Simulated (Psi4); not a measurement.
## Geometry relaxation, with input and output: SiF2 (part 1 of 4)

- system: SiF2, SMILES F[Si]F
- method: r2SCAN-3c/def2-mTZVPP, RKS (Psi4 1.11)

The atoms were displaced at random from an optimised geometry.

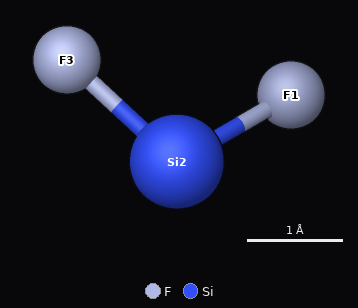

Figure 1. The structure as given in the input (ball-and-stick view, seen at a tilt; atoms are numbered from 1 in the order of the input). Bond lengths as drawn: F–Si 1.58 to 1.61 Å.

**Summary**

```csv
quantity,value
outcome,converged
total energy,−489.251608 hartree
dispersion energy,−0.000313 hartree
basis functions,75
HOMO,−7.37 eV
LUMO,−2.93 eV
dipole moment,1.03 D
hardware,"1 thread of AMD EPYC (Zen 5), 192 GiB of memory available, shared host"
wall time,16 s
peak memory,0.56 GiB
```

**Input (input.in)**
```
memory 1600 mb

molecule {
  F
  Si 1 r2
  F 2 r3 1 a3

  r2 = 1.608443
  r3 = 1.578805
  a3 = 102.88018
  symmetry c1
}

set geom_maxiter 60

opt('r2scan-3c')
```

Launch command:
```bash
psi4 -n 1 input.in input.out
```

**Log**
```
Psi4 1.11 release

  Memory set to   1.490 GiB by Python driver.

gradient() will perform analytic gradient computation.

   => Loading Basis Set <=

    Name: DEF2-MTZVPP
    Role: ORBITAL
    Keyword: BASIS

   => R2SCAN3C: Empirical Dispersion <=

        a1 =       0.420000
        a2 =       5.650000
       alp =      16.000000
        s6 =       1.000000
        s8 =       0.000000
        s9 =       2.000000
        ga =       2.000000
        gc =       1.000000
        wf =       6.000000

         ---------------------------------------------------------
                                   SCF
                              RKS Reference
                        1 Threads,   1525 MiB Core
         ---------------------------------------------------------

  ==> Geometry <==

    Molecular point group: c1
    Full point group: Cs

    Geometry (in Angstrom), charge = 0, multiplicity = 1:

       Center              X                  Y                   Z               Mass
    ------------   -----------------  -----------------  -----------------  -----------------
         F           -0.443207547000     1.246607687159     0.000000000000    18.998403162730
         SI          -0.443207547000    -0.361835312841     0.000000000000    27.976926534650
         F            1.095872135483    -0.713771328320     0.000000000000    18.998403162730

  Running in c1 symmetry.

  Rotational constants: A =      1.06064  B =      0.28565  C =      0.22504 [cm^-1]
  Rotational constants: A =  31797.06215  B =   8563.48811  C =   6746.53249 [MHz]
  Nuclear repulsion =  100.884014337556522

  Charge       = 0
  Multiplicity = 1
  Electrons    = 32
  Nalpha       = 16
  Nbeta        = 16

  ==> Algorithm <==

  SCF Algorithm Type is DF.
  DIIS enabled.
  MOM disabled.
  Fractional occupation disabled.
  Guess Type is SAD.
  Energy threshold   = 1.00e-08
  Density threshold  = 1.00e-08
  Integral threshold = 1.00e-12

  ==> Primary Basis <==

  Basis Set: DEF2-MTZVPP
    Blend: DEF2-MTZVPP
    Number of shells: 31
    Number of basis functions: 75
    Number of Cartesian functions: 81
    Spherical Harmonics?: true
    Max angular momentum: 2

  ==> DFT Potential <==

   => LibXC <=

    Version 7.1.2

   => Composite Functional: R2SCAN3C <=

    Deriv               =              1
    GGA                 =           TRUE
    Meta                =           TRUE

    Exchange Hybrid     =          FALSE
    MP2 Hybrid          =          FALSE

   => Exchange Functionals <=

    1.0000   XC_MGGA_X_R2SCAN

   => Correlation Functionals <=

    1.0000   XC_MGGA_C_R2SCAN

   => LibXC Density Thresholds  <==

    XC_MGGA_C_R2SCAN:  1.00E-15
    XC_MGGA_X_R2SCAN:  1.00E-11

   => Molecular Quadrature <=

    Radial Scheme          =       TREUTLER
    Pruning Scheme         =           NONE
    Nuclear Scheme         =       TREUTLER

    Blocking Scheme        =         OCTREE
    BS radius alpha        =              1
    Pruning alpha          =              1
    Radial Points          =             75
    Spherical Points       =            302
    Total Points           =          65469
    Total Blocks           =            557
    Max Points             =            256
    Max Functions          =             73
    Weights Tolerance      =       1.00E-15

   => Loading Basis Set <=

    Name: (DEF2-MTZVPP AUX)
    Role: JKFIT
    Keyword: DF_BASIS_SCF

  ==> Integral Setup <==

  DFHelper Memory: AOs need 0.013 GiB; user supplied 0.812 GiB.
  SCF_SUBTYPE=INCORE selected. In-core MEM_DF algorithm will be used.
  Using in-core AOs.

  ==> MemDFJK: Density-Fitted J/K Matrices <==

    J tasked:                   Yes
    K tasked:                    No
    wK tasked:                   No
    Memory [MiB]:               831
    Algorithm:                 Core
    Schwarz Cutoff:           1E-12
    Mask sparsity (%):       0.9956
    Fitting Condition:        1E-10

   => Auxiliary Basis Set <=

  Basis Set: (DEF2-MTZVPP AUX)
    Blend: DEF2-UNIVERSAL-JKFIT
    Number of shells: 88
    Number of basis functions: 282
    Number of Cartesian functions: 341
    Spherical Harmonics?: true
    Max angular momentum: 4

  Cached 100.0% of DFT collocation blocks in 0.306 [GiB].

  Minimum eigenvalue in the overlap matrix is 2.2464070278E-03.
  Reciprocal condition number of the overlap matrix is 5.1023913889E-04.
    Using symmetric orthogonalization.

  ==> Pre-Iterations <==

  SCF Guess: Superposition of Atomic Densities via on-the-fly atomic UHF (no occupation information).

   -------------------------
    Irrep   Nso     Nmo
   -------------------------
     A         75      75
   -------------------------
    Total      75      75
   -------------------------

  ==> Iterations <==

                           Total Energy        Delta E     RMS |[F,P]|

   @DF-RKS iter SAD:  -488.78225993687539   -4.88782e+02   0.00000e+00
   @DF-RKS iter   1:  -489.14603154364312   -3.63772e-01   8.02073e-03 ADIIS/DIIS
   @DF-RKS iter   2:  -488.84013757487804    3.05894e-01   1.53487e-02 ADIIS/DIIS
   @DF-RKS iter   3:  -489.24853239339194   -4.08395e-01   1.00355e-03 ADIIS/DIIS
   @DF-RKS iter   4:  -489.25063074169958   -2.09835e-03   2.72198e-04 ADIIS/DIIS
   @DF-RKS iter   5:  -489.25066117065154   -3.04290e-05   2.36601e-04 ADIIS/DIIS
   @DF-RKS iter   6:  -489.25075802671216   -9.68561e-05   2.23923e-05 DIIS
   @DF-RKS iter   7:  -489.25075901803228   -9.91320e-07   2.25552e-06 DIIS
   @DF-RKS iter   8:  -489.25075903203032   -1.39980e-08   4.05768e-07 DIIS
   @DF-RKS iter   9:  -489.25075903232874   -2.98428e-10   7.90264e-08 DIIS
   @DF-RKS iter  10:  -489.25075903233932   -1.05729e-11   5.79742e-09 DIIS
  Energy and wave function converged.

  ==> Post-Iterations <==

   Electrons on quadrature grid:
      Ntotal   =   31.9999903503 ; deviation = -9.650e-06

    Orbital Energies [Eh]
    ---------------------

    Doubly Occupied:

       1A    -65.926326     2A    -24.505055     3A    -24.497725
       4A     -5.276906     5A     -3.622328     6A     -3.619517
       7A     -3.615345     8A     -1.181243     9A     -1.158094
      10A     -0.531316    11A     -0.468791    12A     -0.437320
      13A     -0.436044    14A     -0.407196    15A     -0.390277
      16A     -0.265565

    Virtual:

      17A     -0.103732    18A      0.002756    19A      0.029391
      20A      0.182452    21A      0.201570    22A      0.239884
      23A      0.246347    24A      0.287706    25A      0.306941
      26A      0.355822    27A      0.402838    28A      0.408989
      29A      0.553883    30A      0.612721    31A      0.639944
      32A      0.652796    33A      0.657231    34A      0.674709
      35A      0.720021    36A      0.755551    37A      0.819398
      38A      0.850614    39A      0.858272    40A      0.870026
      41A      0.979995    42A      1.007571    43A      1.088803
      44A      1.149090    45A      1.158369    46A      1.206521
      47A      1.270789    48A      1.298474    49A      1.313883
      50A      1.325150    51A      1.346448    52A      1.468490
      53A      1.636413    54A      1.768489    55A      3.189744
      56A      3.196527    57A      3.219607    58A      3.242767
      59A      3.281259    60A      3.296129    61A      3.306308
      62A      3.332145    63A      3.372030    64A      3.388481
      65A      3.408039    66A      3.454344    67A      3.460448
      68A      3.520373    69A      3.557356    70A      3.655346
      71A      3.938778    72A      4.377379    73A     10.512135
      74A     56.849189    75A     57.246919

    Final Occupation by Irrep:
              A
    DOCC [    16 ]
    NA   [    16 ]
    NB   [    16 ]

  @DF-RKS Final Energy:  -489.25075903233932

   => Energetics <=

    Nuclear Repulsion Energy =            100.8840143375565219
    One-Electron Energy =                -880.8359219719561679
    Two-Electron Energy =                 332.4875719670436638
    DFT Exchange-Correlation Energy =     -41.7884706053176700
    Empirical Dispersion Energy =           0.0020472403343015
    VV10 Nonlocal Energy =                  0.0000000000000000
    Total Energy =                       -489.2507590323393174

Computation Completed

Properties will be evaluated at   0.000000,   0.000000,   0.000000 [a0]

Properties computed using the SCF density matrix

 Multipole Moments:

 ------------------------------------------------------------------------------------
     Multipole            Electronic (a.u.)      Nuclear  (a.u.)        Total (a.u.)
 ------------------------------------------------------------------------------------

 L = 1.  Multiply by 2.5417464519 to convert [e a0] to [Debye]
 Dipole X            :          0.4132166           -0.6253564           -0.2121398
 Dipole Y            :          0.2769639           -0.5105419           -0.2335780
 Dipole Z            :          0.0000000            0.0000000            0.0000000
 Magnitude           :                                                    0.3155344

 ------------------------------------------------------------------------------------

	total time  =          4 seconds =       0.07 minutes

         ------------------------------------------------------------
                                   SCF GRAD
         ------------------------------------------------------------

  ==> Geometry <==

    Molecular point group: c1
    Full point group: Cs

    Geometry (in Angstrom), charge = 0, multiplicity = 1:

       Center              X                  Y                   Z               Mass
    ------------   -----------------  -----------------  -----------------  -----------------
         F           -0.443207547000     1.246607687159     0.000000000000    18.998403162730
         SI          -0.443207547000    -0.361835312841     0.000000000000    27.976926534650
         F            1.095872135483    -0.713771328320     0.000000000000    18.998403162730

  Nuclear repulsion =  100.884014337556536

  ==> Basis Set <==

  Basis Set: DEF2-MTZVPP
    Blend: DEF2-MTZVPP
    Number of shells: 31
    Number of basis functions: 75
    Number of Cartesian functions: 81
    Spherical Harmonics?: true
    Max angular momentum: 2

  ==> DFJKGrad: Density-Fitted SCF Gradients <==

    Gradient:                    1
    J tasked:                  Yes
    K tasked:                   No
    wK tasked:                  No
    Integrals threads:           1
    Memory [MiB]:             1144
    Schwarz Cutoff:          1E-12
    Fitting Condition:       1E-10

   => Auxiliary Basis Set <=

  Basis Set: (DEF2-MTZVPP AUX)
    Blend: DEF2-UNIVERSAL-JKFIT
    Number of shells: 88
    Number of basis functions: 282
    Number of Cartesian functions: 341
    Spherical Harmonics?: true
    Max angular momentum: 4

  ==> DFT Potential <==

   => LibXC <=

    Version 7.1.2

   => Composite Functional: R2SCAN3C <=

    Deriv               =              1
    GGA                 =           TRUE
    Meta                =           TRUE

    Exchange Hybrid     =          FALSE
    MP2 Hybrid          =          FALSE

   => Exchange Functionals <=

    1.0000   XC_MGGA_X_R2SCAN

   => Correlation Functionals <=

    1.0000   XC_MGGA_C_R2SCAN

   => LibXC Density Thresholds  <==

    XC_MGGA_C_R2SCAN:  1.00E-15
    XC_MGGA_X_R2SCAN:  1.00E-11

   => Molecular Quadrature <=

    Radial Scheme          =       TREUTLER
    Pruning Scheme         =           NONE
    Nuclear Scheme         =       TREUTLER

    Blocking Scheme        =         OCTREE
    BS radius alpha        =              1
    Pruning alpha          =              1
    Radial Points          =             75
    Spherical Points       =            302
    Total Points           =          65469
    Total Blocks           =            557
    Max Points             =            256
    Max Functions          =             73
    Weights Tolerance      =       1.00E-15

  -Total Gradient:
     Atom            X                  Y                   Z
    ------   -----------------  -----------------  -----------------
       1       -0.002550638211    -0.003299171330     0.000000000000
       2        0.024265276801     0.001147280212    -0.000000000000
       3       -0.021791010951     0.002249842251    -0.000000000000

	total time  =          1 seconds =       0.02 minutes

    			-----------------------------------------

    			 OPTKING 3.0: for geometry optimizations

    			        with contributions from

    			-----------------------------------------

	                            ===> Fragment 1 <==

	 Z (Atomic Numbers)          Masses                          Geom
	       9.000000            18.998403         -0.83754088  2.35574711  0.00000000
	      14.000000            27.976927         -0.83754088 -0.68376964  0.00000000
	       9.000000            18.998403          2.07089820 -1.34883233  0.00000000

	 - Coordinate -           - BOHR/RAD -       - ANG/DEG -
	 R(1,2)           =         3.039517           1.608443
	 R(2,3)           =         2.983509           1.578805
	 B(1,2,3)         =         1.795598         102.880180

	        --- Internal Coordinate Step in ANG or DEG, aJ/ANG or AJ/DEG ---
	-------------------------------------------------------------------------------
	           Coordinate      Previous         Force          Change          New
	           ----------      --------        ------          ------        ------
	               R(1,2)       1.60844        0.02766        0.00357       1.61202
	               R(2,3)       1.57881        0.17867        0.02062       1.59942
	             B(1,2,3)     102.88018       -0.00060       -1.79204     101.08814
	-------------------------------------------------------------------------------

	                                 ==> Convergence Check <==

	Measures of convergence in internal coordinates in au.

	Criteria marked as inactive (o), active & met (*), and active & unmet ( ).

	----------------------------------------------------------------------------------------------~
	   Step    Total Energy     Delta E     Max Force     RMS Force      Max Disp      RMS Disp   ~
	----------------------------------------------------------------------------------------------~
	  Convergence Criteria     1.00e-06 *    3.00e-04 *             o    1.20e-03 *             o~
	----------------------------------------------------------------------------------------------~
	     1    -489.25075903   -4.89e+02      2.17e-02      1.35e-02 o    3.90e-02      2.91e-02 o  ~
	----------------------------------------------------------------------------------------------

Next Geometry in Ang
	Fragment 1 (Ang)

	    F  -0.4322929610   1.2433535178   0.0000000000
	   Si  -0.4610408763  -0.3684054712   0.0000000000
	    F   1.1027908787  -0.7039470006   0.0000000000

    Structure for next step:
    Molecular point group: c1
    Full point group: Cs

    Geometry (in Angstrom), charge = 0, multiplicity = 1:

    F
    SI            1          r2
    F             2          r3      1          a3

    a3        =  101.0881445727
    r2        =    1.6120153477
    r3        =    1.5994242326

gradient() will perform analytic gradient computation.

   => Loading Basis Set <=

    Name: DEF2-MTZVPP
    Role: ORBITAL
    Keyword: BASIS

   => R2SCAN3C: Empirical Dispersion <=

        a1 =       0.420000
        a2 =       5.650000
       alp =      16.000000
        s6 =       1.000000
        s8 =       0.000000
        s9 =       2.000000
        ga =       2.000000
        gc =       1.000000
        wf =       6.000000

         ---------------------------------------------------------
                                   SCF
                              RKS Reference
                        1 Threads,   1525 MiB Core
         ---------------------------------------------------------

  ==> Geometry <==

    Molecular point group: c1
    Full point group: Cs

    Geometry (in Angstrom), charge = 0, multiplicity = 1:

       Center              X                  Y                   Z               Mass
    ------------   -----------------  -----------------  -----------------  -----------------
         F           -0.451986940226     1.236383768229     0.000000000000    18.998403162730
         SI          -0.451986940226    -0.375631579460     0.000000000000    27.976926534650
         F            1.117580006813    -0.683231115733     0.000000000000    18.998403162730

  Running in c1 symmetry.

  Rotational constants: A =      1.00485  B =      0.28862  C =      0.22422 [cm^-1]
  Rotational constants: A =  30124.56423  B =   8652.71597  C =   6721.95927 [MHz]
  Nuclear repulsion =  100.336134354193121

  Charge       = 0
  Multiplicity = 1
  Electrons    = 32
  Nalpha       = 16
  Nbeta        = 16

  ==> Algorithm <==

  SCF Algorithm Type is DF.
  DIIS enabled.
  MOM disabled.
  Fractional occupation disabled.
  Guess Type is READ.
  Energy threshold   = 1.00e-08
  Density threshold  = 1.00e-08
  Integral threshold = 1.00e-12

  ==> Primary Basis <==

  Basis Set: DEF2-MTZVPP
    Blend: DEF2-MTZVPP
    Number of shells: 31
    Number of basis functions: 75
    Number of Cartesian functions: 81
    Spherical Harmonics?: true
    Max angular momentum: 2

  ==> DFT Potential <==

   => LibXC <=

    Version 7.1.2

   => Composite Functional: R2SCAN3C <=

    Deriv               =              1
    GGA                 =           TRUE
    Meta                =           TRUE

    Exchange Hybrid     =          FALSE
    MP2 Hybrid          =          FALSE

   => Exchange Functionals <=

    1.0000   XC_MGGA_X_R2SCAN

   => Correlation Functionals <=

    1.0000   XC_MGGA_C_R2SCAN

   => LibXC Density Thresholds  <==

    XC_MGGA_C_R2SCAN:  1.00E-15
    XC_MGGA_X_R2SCAN:  1.00E-11

   => Molecular Quadrature <=
```
